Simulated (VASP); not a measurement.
# FeSb with PBEsol + U: from relaxation to properties, part 4 of 13

Wanted: the relaxed cell of FeSb and its properties. The start is a cell from a database of measured crystal structures.

VASP 6.6.1, plane waves and PAW; the level of theory is named at each step.

Still holding for the runs below: A U on the itinerant d states of such a compound is hard to justify; it moves the bands at the Fermi level and favours large moments.

So far, largest spin moment in the PAW sphere (μB): step 2 (magnetic order: ferromagnetic) 3.21; step 3 (magnetic order: antiferromagnetic within the cell) 2.97; step 4 (magnetic order: antiferromagnetic, q = (0, 0, 1/2)) 3.09.

The database entry behind the starting cell differs from later determinations by our own check (0.1 to 0.3 % short, probably kX units), so it need not match the best structure at ambient conditions.

## Step 5: Magnetic order: antiferromagnetic, q = (1/2, 1/2, 1/2)

Level of this step: PBEsol, DFT+U (Fe d 5 eV), spin-polarised from an antiferromagnetic start; plane waves and PAW (Fe, Sb) (VASP).

Next, a pattern with opposite moments, which needs a doubled cell; q is given in the reciprocal vectors of the primitive cell.

The input, INCAR:

```
SYSTEM = FeSb
PREC = Accurate
ENCUT = 400
EDIFF = 1E-06
NELM = 100
ISMEAR = 0
SIGMA = 0.05
LREAL = .FALSE.
ALGO = Normal
GGA = PS
NBANDS = 38
ISPIN = 2
MAGMOM = 3 -3 3 -3 0 0 0 0
LDAU = .TRUE.
LDAUTYPE = 2
LDAUL = 2 -1
LDAUU = 5 0
LDAUJ = 0 0
LDAUPRINT = 1
LASPH = .TRUE.
LMAXMIX = 4
LORBIT = 11
LWAVE = .FALSE.
LCHARG = .FALSE.
KPAR = 8
ISIF = 2
```

The input, POSCAR:

```
FeSb
1.0
    8.1200000000      0.0000000000      0.0000000000
    2.0300000000      3.5160631394      0.0000000000
    4.0600000000      0.0000000000      5.1300000000
Fe Sb
4 4
Direct
    0.0000000000      0.0000000000      0.0000000000
    0.5000000000      0.0000000000      0.0000000000
    0.7500000000      0.0000000000      0.5000000000
    0.2500000000      0.0000000000      0.5000000000
    0.7083333333      0.6666666667      0.2500000000
    0.2083333333      0.6666666667      0.2500000000
    0.7916666667      0.3333333333      0.7500000000
    0.2916666667      0.3333333333      0.7500000000
```

The input, KPOINTS:

```
Automatic mesh
0
Gamma
6 6 6
0 0 0
```

Potentials, in the order of the species: Fe and Sb (PBE family, release 64).

Started as:

```
mpirun -np 8 vasp_std
```

Output:

```text
[... set-up lines as in an earlier step ...]
 entering main loop
       N       E                     dE             d eps       ncg     rms          rms(c)
DAV:   1     0.347558845353E+03    0.34756E+03   -0.16891E+04  6992   0.108E+03
DAV:   2    -0.111022922170E+02   -0.35866E+03   -0.34560E+03  6992   0.294E+02
DAV:   3    -0.397399632367E+02   -0.28638E+02   -0.26961E+02  8404   0.105E+02
DAV:   4    -0.409335136044E+02   -0.11936E+01   -0.11743E+01  8794   0.199E+01
DAV:   5    -0.409776465436E+02   -0.44133E-01   -0.44092E-01  9920   0.407E+00    0.262E+01
DAV:   6    -0.409451456073E+02    0.32501E-01   -0.60161E+01  8342   0.134E+02    0.314E+01
DAV:   7    -0.381291476003E+02    0.28160E+01   -0.20838E+01  7970   0.699E+01    0.104E+01
DAV:   8    -0.384988725302E+02   -0.36972E+00   -0.23362E+00  9730   0.117E+01    0.586E+00
DAV:   9    -0.387677109333E+02   -0.26884E+00   -0.11266E+00 10368   0.103E+01    0.233E+00
DAV:  10    -0.389576668592E+02   -0.18996E+00   -0.38646E-01 10398   0.389E+00    0.210E+00
DAV:  11    -0.390867011089E+02   -0.12903E+00   -0.24265E-01 10992   0.478E+00    0.147E+00
DAV:  12    -0.392133222731E+02   -0.12662E+00   -0.30801E-01 11624   0.520E+00    0.694E-01
DAV:  13    -0.392471489474E+02   -0.33827E-01   -0.77034E-02 10092   0.234E+00    0.363E-01
DAV:  14    -0.392505028987E+02   -0.33540E-02   -0.10409E-02  9504   0.925E-01    0.334E-01
DAV:  15    -0.392571919729E+02   -0.66891E-02   -0.12308E-02 12290   0.108E+00    0.222E-01
DAV:  16    -0.392621805298E+02   -0.49886E-02   -0.15841E-02 11726   0.103E+00    0.161E-01
DAV:  17    -0.392644403863E+02   -0.22599E-02   -0.30926E-03 10768   0.482E-01    0.129E-01
DAV:  18    -0.392686225263E+02   -0.41821E-02   -0.11828E-02 12376   0.932E-01    0.147E-01
DAV:  19    -0.392729999696E+02   -0.43774E-02   -0.20695E-02 12054   0.118E+00    0.153E-01
DAV:  20    -0.392769544936E+02   -0.39545E-02   -0.38859E-02 12392   0.164E+00    0.129E-01
DAV:  21    -0.392783438844E+02   -0.13894E-02   -0.37363E-03  9948   0.430E-01    0.810E-02
DAV:  22    -0.392790103975E+02   -0.66651E-03   -0.15744E-03 11672   0.320E-01    0.685E-02
DAV:  23    -0.392798898342E+02   -0.87944E-03   -0.70405E-03 12318   0.677E-01    0.537E-02
DAV:  24    -0.392804089196E+02   -0.51909E-03   -0.32249E-03 11480   0.417E-01    0.362E-02
DAV:  25    -0.392806343926E+02   -0.22547E-03   -0.25629E-03 12272   0.426E-01    0.259E-02
DAV:  26    -0.392807278347E+02   -0.93442E-04   -0.44042E-04 10720   0.147E-01    0.170E-02
DAV:  27    -0.392807521046E+02   -0.24270E-04   -0.42187E-04 12568   0.167E-01    0.111E-02
DAV:  28    -0.392807621842E+02   -0.10080E-04   -0.14162E-04 11310   0.857E-02    0.877E-03
DAV:  29    -0.392807663613E+02   -0.41771E-05   -0.81363E-06  8184   0.222E-02    0.458E-03
DAV:  30    -0.392807677629E+02   -0.14016E-05   -0.24199E-06  4962   0.154E-02    0.315E-03
DAV:  31    -0.392807683472E+02   -0.58434E-06   -0.75126E-06  7590   0.179E-02
   1 F= -.39280768E+02 E0= -.39279236E+02  d E =-.306461E-02  mag=     0.0000
```

Wall time 91 s (8 MPI ranks of Intel Xeon 6975P-C (Granite Rapids), shared host); peak memory 3.9 GiB; 10 min of CPU time.

From OUTCAR (step 5):

```text
   k-points           NKPTS =     46   k-points in BZ     NKDIM =     46   number of bands    NBANDS=     38

   ENCUT  =  400.0 eV  29.40 Ry    5.42 a.u.  13.24  6.62 10.67*2*pi/ulx,y,z

   NELECT =      52.0000    total number of electrons

atom =   1  type =  1  l = 2

 onsite density matrix

spin component  1

  0.9387  0.0037 -0.0058  0.0027 -0.0022
  0.0037  0.9392 -0.0011 -0.0026  0.0070
 -0.0058 -0.0011  0.9267  0.0019  0.0034
  0.0027 -0.0026  0.0019  0.9422  0.0037
 -0.0022  0.0070  0.0034  0.0037  0.9362

spin component  2

  0.2660 -0.0741  0.2196 -0.1029  0.0310
 -0.0741  0.2101 -0.0393  0.0476 -0.1885
  0.2196 -0.0393  0.7228  0.0680 -0.1268
 -0.1029  0.0476  0.0680  0.1551 -0.0741
  0.0310 -0.1885 -0.1268 -0.0741  0.3018

 occupancies and eigenvectors

  o =  0.0437  v =  0.0000  0.0000  0.0000  0.0000  0.0000 -0.3212 -0.6637  0.0000 -0.3832 -0.5563      0.0000  0.0000  0.0000  0.0000  0.0000  0.0000  0.0000  0.0000  0.0000  0.0000
  o =  0.0448  v =  0.0000  0.0000  0.0000  0.0000  0.0000 -0.5236  0.3666  0.3111 -0.6350  0.3023      0.0000  0.0000  0.0000  0.0000  0.0000  0.0000  0.0000  0.0000  0.0000  0.0000
  o =  0.2177  v =  0.0000  0.0000  0.0000  0.0000  0.0000  0.6019  0.3382 -0.2438 -0.5858 -0.3475      0.0000  0.0000  0.0000  0.0000  0.0000  0.0000  0.0000  0.0000  0.0000  0.0000
  o =  0.5135  v =  0.0000  0.0000  0.0000  0.0000  0.0000  0.3832 -0.5563 -0.0000 -0.3212  0.6637      0.0000  0.0000  0.0000  0.0000  0.0000  0.0000  0.0000  0.0000  0.0000  0.0000
  o =  0.8361  v =  0.0000  0.0000  0.0000  0.0000  0.0000 -0.3370  0.0344 -0.9186 -0.0596  0.1946      0.0000  0.0000  0.0000  0.0000  0.0000  0.0000  0.0000  0.0000  0.0000  0.0000
  o =  0.9236  v = -0.3297 -0.0555 -0.9180  0.0962  0.1904  0.0000  0.0000  0.0000  0.0000  0.0000      0.0000  0.0000  0.0000  0.0000  0.0000  0.0000  0.0000  0.0000  0.0000  0.0000
  o =  0.9271  v =  0.3799 -0.5630  0.0000 -0.3251  0.6580  0.0000  0.0000  0.0000  0.0000  0.0000      0.0000  0.0000  0.0000  0.0000  0.0000  0.0000  0.0000  0.0000  0.0000  0.0000
  o =  0.9428  v =  0.7864 -0.1162 -0.3485  0.2013 -0.4540  0.0000  0.0000  0.0000  0.0000  0.0000      0.0000  0.0000  0.0000  0.0000  0.0000  0.0000  0.0000  0.0000  0.0000  0.0000
  o =  0.9441  v =  0.1513  0.4831 -0.1893 -0.8368 -0.0873  0.0000  0.0000  0.0000  0.0000  0.0000      0.0000  0.0000  0.0000  0.0000  0.0000  0.0000  0.0000  0.0000  0.0000  0.0000
  o =  0.9455  v =  0.3251  0.6580  0.0000  0.3799  0.5630  0.0000  0.0000  0.0000  0.0000  0.0000      0.0000  0.0000  0.0000  0.0000  0.0000  0.0000  0.0000  0.0000  0.0000  0.0000

atom =   2  type =  1  l = 2

 onsite density matrix

spin component  1

spin component  2

 occupancies and eigenvectors

  o =  0.0437  v = -0.3212 -0.6637  0.0000 -0.3832 -0.5563  0.0000  0.0000  0.0000  0.0000  0.0000      0.0000  0.0000  0.0000  0.0000  0.0000  0.0000  0.0000  0.0000  0.0000  0.0000
  o =  0.0448  v = -0.5236  0.3666  0.3111 -0.6350  0.3023  0.0000  0.0000  0.0000  0.0000  0.0000      0.0000  0.0000  0.0000  0.0000  0.0000  0.0000  0.0000  0.0000  0.0000  0.0000
  o =  0.2177  v =  0.6019  0.3382 -0.2438 -0.5858 -0.3475  0.0000  0.0000  0.0000  0.0000  0.0000      0.0000  0.0000  0.0000  0.0000  0.0000  0.0000  0.0000  0.0000  0.0000  0.0000
  o =  0.5135  v =  0.3832 -0.5563 -0.0000 -0.3212  0.6637  0.0000  0.0000  0.0000  0.0000  0.0000      0.0000  0.0000  0.0000  0.0000  0.0000  0.0000  0.0000  0.0000  0.0000  0.0000
  o =  0.8361  v = -0.3370  0.0344 -0.9186 -0.0596  0.1946  0.0000  0.0000  0.0000  0.0000  0.0000      0.0000  0.0000  0.0000  0.0000  0.0000  0.0000  0.0000  0.0000  0.0000  0.0000
  o =  0.9236  v =  0.0000  0.0000  0.0000  0.0000  0.0000 -0.3297 -0.0555 -0.9180  0.0962  0.1904      0.0000  0.0000  0.0000  0.0000  0.0000  0.0000  0.0000  0.0000  0.0000  0.0000
[...]
occupancies and eigenvectors

  o =  0.0437  v = -0.3212  0.6637  0.0000  0.3832 -0.5563  0.0000  0.0000  0.0000  0.0000  0.0000      0.0000  0.0000  0.0000  0.0000  0.0000  0.0000  0.0000  0.0000  0.0000  0.0000
  o =  0.0448  v = -0.5236 -0.3666  0.3111  0.6350  0.3023  0.0000  0.0000  0.0000  0.0000  0.0000      0.0000  0.0000  0.0000  0.0000  0.0000  0.0000  0.0000  0.0000  0.0000  0.0000
  o =  0.2177  v =  0.6019 -0.3382 -0.2438  0.5858 -0.3475  0.0000  0.0000  0.0000  0.0000  0.0000      0.0000  0.0000  0.0000  0.0000  0.0000  0.0000  0.0000  0.0000  0.0000  0.0000
  o =  0.5135  v =  0.3832  0.5563 -0.0000  0.3212  0.6637  0.0000  0.0000  0.0000  0.0000  0.0000      0.0000  0.0000  0.0000  0.0000  0.0000  0.0000  0.0000  0.0000  0.0000  0.0000
  o =  0.8361  v = -0.3370 -0.0344 -0.9186  0.0596  0.1946  0.0000  0.0000  0.0000  0.0000  0.0000      0.0000  0.0000  0.0000  0.0000  0.0000  0.0000  0.0000  0.0000  0.0000  0.0000
  o =  0.9236  v =  0.0000  0.0000  0.0000  0.0000  0.0000 -0.3297  0.0555 -0.9180 -0.0962  0.1904      0.0000  0.0000  0.0000  0.0000  0.0000  0.0000  0.0000  0.0000  0.0000  0.0000
  o =  0.9271  v =  0.0000  0.0000  0.0000  0.0000  0.0000  0.3799  0.5630  0.0000  0.3251  0.6580      0.0000  0.0000  0.0000  0.0000  0.0000  0.0000  0.0000  0.0000  0.0000  0.0000
  o =  0.9428  v =  0.0000  0.0000  0.0000  0.0000  0.0000  0.7864  0.1162 -0.3485 -0.2013 -0.4540      0.0000  0.0000  0.0000  0.0000  0.0000  0.0000  0.0000  0.0000  0.0000  0.0000
  o =  0.9441  v =  0.0000  0.0000  0.0000  0.0000  0.0000  0.1513 -0.4831 -0.1893  0.8368 -0.0873      0.0000  0.0000  0.0000  0.0000  0.0000  0.0000  0.0000  0.0000  0.0000  0.0000
  o =  0.9455  v =  0.0000  0.0000  0.0000  0.0000  0.0000  0.3251 -0.6580  0.0000 -0.3799  0.5630      0.0000  0.0000  0.0000  0.0000  0.0000  0.0000  0.0000  0.0000  0.0000  0.0000

 E-fermi :   8.5310

 spin component 1
 k-point     1 :       0.0000    0.0000    0.0000
  band No.  band energies     occupation
    ...
     21       6.5964      1.00000
     22       7.4555      1.00000
     23       7.5745      1.00000
     24       8.1155      1.00000
     25       8.4668      0.96544
     26       8.5606      0.20156
     27       8.6194      0.00624
     28       9.2813      0.00000
     29       9.7167      0.00000
     30       9.8859      0.00000
    ...

 k-point     2 :       0.1667   -0.0000    0.0000
  band No.  band energies     occupation
    ...
     22       7.3858      1.00000
     23       7.4806      1.00000
     24       7.9293      1.00000
     25       8.2032      1.00000
     26       8.3541      1.00000
     27       8.7640      0.00000
     28       9.1787      0.00000
     29       9.6437      0.00000
     30      10.1116      0.00000
     31      10.7197      0.00000
    ...

  Total       10.1265496      7.6137018      9.6313240     -2.1761901      0.0000000      0.0000000
  in kB      110.7750660     83.2868400    105.3577565    -23.8055020      0.0000000      0.0000000
  external PRESSURE =      99.8065542 kB  Pullay stress =       0.0000000 kB

 POSITION                                       TOTAL-FORCE (eV/Angst)
 -----------------------------------------------------------------------------------
      0.00000      0.00000      0.00000        -0.014260      0.008233      0.115625
      4.06000      0.00000      0.00000        -0.014260      0.008233      0.115625
      8.12000      0.00000      2.56500        -0.014260      0.008233     -0.115625
      4.06000      0.00000      2.56500        -0.014260      0.008233     -0.115625
      8.12000      2.34404      1.28250         0.145362     -0.083925      0.000000
      4.06000      2.34404      1.28250         0.145362     -0.083925      0.000000
     10.15000      1.17202      3.84750        -0.116841      0.067458      0.000000
      6.09000      1.17202      3.84750        -0.116841      0.067458      0.000000
 -----------------------------------------------------------------------------------
    total drift:                                0.000014     -0.000008     -0.000000

  FREE ENERGIE OF THE ION-ELECTRON SYSTEM (eV)
  ---------------------------------------------------
  free  energy   TOTEN  =       -39.2807683472 eV

  energy  without entropy=      -39.2777037417  energy(sigma->0) =      -39.27923604

 magnetization (x)
# of ion       s       p       d       tot
------------------------------------------
    1        0.027   0.024   3.023   3.074
    2       -0.027  -0.024  -3.023  -3.074
    3        0.027   0.024   3.023   3.074
    4       -0.027  -0.024  -3.023  -3.074
    5        0.005  -0.040   0.001  -0.034
    6       -0.005   0.040  -0.001   0.034
    7        0.000   0.000   0.000   0.000
    8        0.000   0.000   0.000   0.000
--------------------------------------------------
tot          0.000   0.000   0.000   0.000

[... 15 further parts left out ...]
```

At this level the cell is under a pressure of 10.0 GPa, so at these settings it is away from equilibrium.

Numbers from this step:

| Quantity | Value |
| --- | --- |
| SCF cycles | 31 |
| irreducible k-points | 46 |
| symmetry operations | 4 |
| free energy (TOTEN) | -39.28 eV |
| energy at zero smearing | -39.28 eV |
| pressure | 9.981 GPa |

Spin moment in the PAW sphere by atom:

| atom | spin moment in the PAW sphere (μB) |
| --- | --- |
| Fe1 | 3.07 |
| Fe2 | -3.07 |
| Fe3 | 3.07 |
| Fe4 | -3.07 |
| Sb5 | -0.03 |
| Sb6 | 0.03 |
| Sb7 | 0.00 |
| Sb8 | 0.00 |

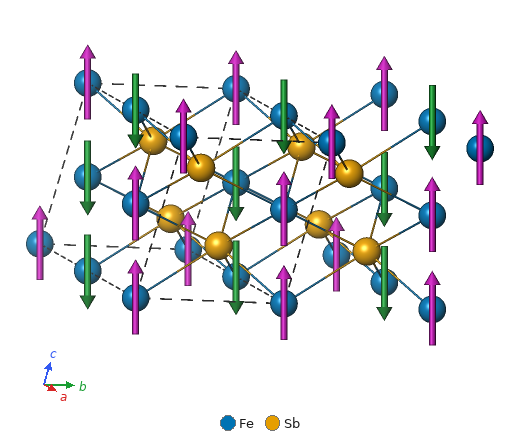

Spin moment in the PAW sphere as arrows, the longest 3.07 μB. Up and down stand for the sign. Arrows give size and sign along the axis of quantisation, drawn up and down the page. The two directions have two colours. Bonds to atoms that aren't drawn are left out. 1×2×1 cells are drawn. Some periodic images of atoms are drawn too.

Force by atom:

| atom | x (eV/Å) | y (eV/Å) | z (eV/Å) | size |
| --- | --- | --- | --- | --- |
| Fe1 | -0.014 | 0.008 | 0.116 | 0.117 |
| Fe2 | -0.014 | 0.008 | 0.116 | 0.117 |
| Fe3 | -0.014 | 0.008 | -0.116 | 0.117 |
| Fe4 | -0.014 | 0.008 | -0.116 | 0.117 |
| Sb5 | 0.145 | -0.084 | 0.000 | 0.168 |
| Sb6 | 0.145 | -0.084 | 0.000 | 0.168 |
| Sb7 | -0.117 | 0.067 | 0.000 | 0.135 |
| Sb8 | -0.117 | 0.067 | 0.000 | 0.135 |

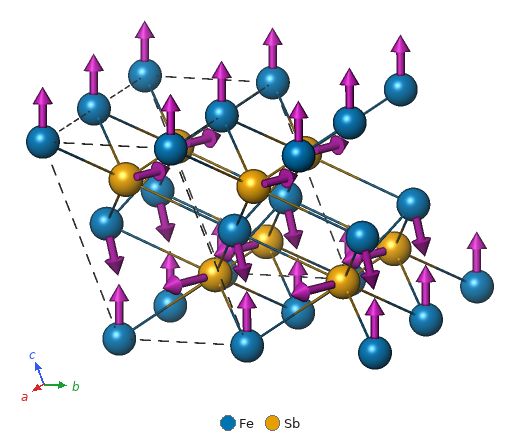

Force as arrows, the longest 0.168 eV/Å. Bonds to atoms that aren't drawn are left out. 1×2×1 cells are drawn. Some periodic images of atoms are drawn too.

The energy lies -15.8 meV an atom from the first pattern. The run ends antiferromagnetic with a largest moment of 3.07 μB, and the mesh shows no gap.

(Continued in part 5 of 13.)

[Lines on the potential files, build, host, timing and source positions are cut from VASP's logs without a mark.]

[Logs are printed without paths, hosts, clocks, repeated set-up lines and the standing remarks that a program may print on its own settings, such as how far it seeks lower states.]

[Hosts, paths, dates, database ids (printed as entryN), source tags and the programs' standing remarks are cut or masked in the printed files.]

[A measured line is paired with the nearest computed mode of its activity, which favours agreement.]

[In band tables of VASP the shares of atoms and orbitals are scaled to a sum of 1 inside the atoms' spheres.]
